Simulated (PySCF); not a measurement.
```xyz
16

C    -1.7056   -1.5197   -0.2549
C    -1.1532   -0.3969    0.1900
C    -1.9868    0.6185    1.0723
O    -2.5746    1.4909    0.4278
O    -1.9403    0.3992    2.2852
N     0.1678   -0.0277   -0.0765
C     1.0992   -0.7125   -0.8002
C     2.2643    0.0032   -0.8126
C     2.0343    1.1763   -0.0639
C     0.7392    1.1229    0.3716
H    -1.1939   -2.2552   -0.8634
H    -2.7296   -1.7419   -0.0105
H     0.8797   -1.6572   -1.2571
H     3.1801   -0.2781   -1.3013
H     2.7413    1.9621    0.1279
H     0.1780    1.8158    0.9657
```

Geometry: GFN2-xTB.

Theory: PBE0/pcSseg-1, SCF density, in a water solvent model, non-relativistic (PySCF).

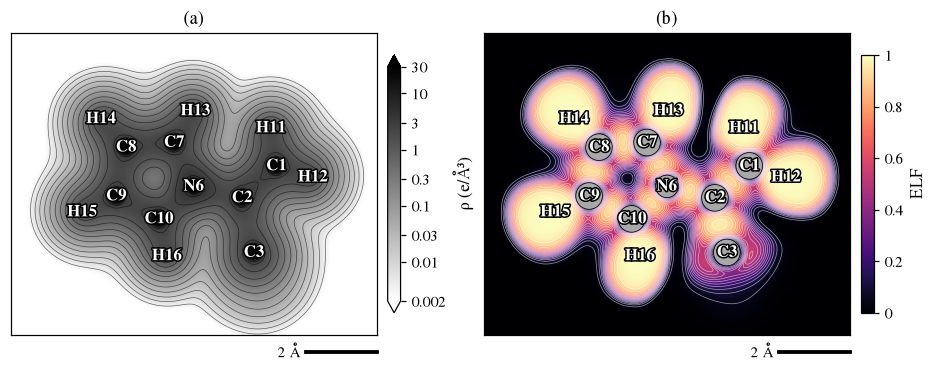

C7H6NO2 (SMILES C=C(C(=O)[O-])n1cccc1) (charge −1). (a) electron density; (b) ELF on the plane of atoms C7, N6 and C10. Grey discs cover the atomic cores in the ELF map.

Question: Read the bonding off the picture.

Answer: The section cuts through C, N and H sites.
C–C (1.33 Å): the density is about 2.3 e/Å³ at the midpoint; the ELF peaks at about 0.90 between the atoms: a multiple bond.
C–N (1.36 Å): the density is about 2.3 e/Å³ at the midpoint; the ELF peaks at about 0.90 between the atoms; localised, covalent bonding.
C–H (1.07 Å): ρ is about 2.1 e/Å³ halfway; the ELF climbs to about 1 towards the hydrogen, as it does in any bond to H; an ordinary covalent bond to hydrogen.
C–C (1.41 Å): ρ at the midpoint is about 2 e/Å³; the ELF peaks at about 0.95 between the atoms (localised, covalent bonding).

Cost: the PBE0/pcSseg-1 NMR shielding run behind this (16 atoms in its input) took 36 s on one thread of Arm Neoverse V2, with a peak memory of 1 GiB. The host was shared, so the time is rough.
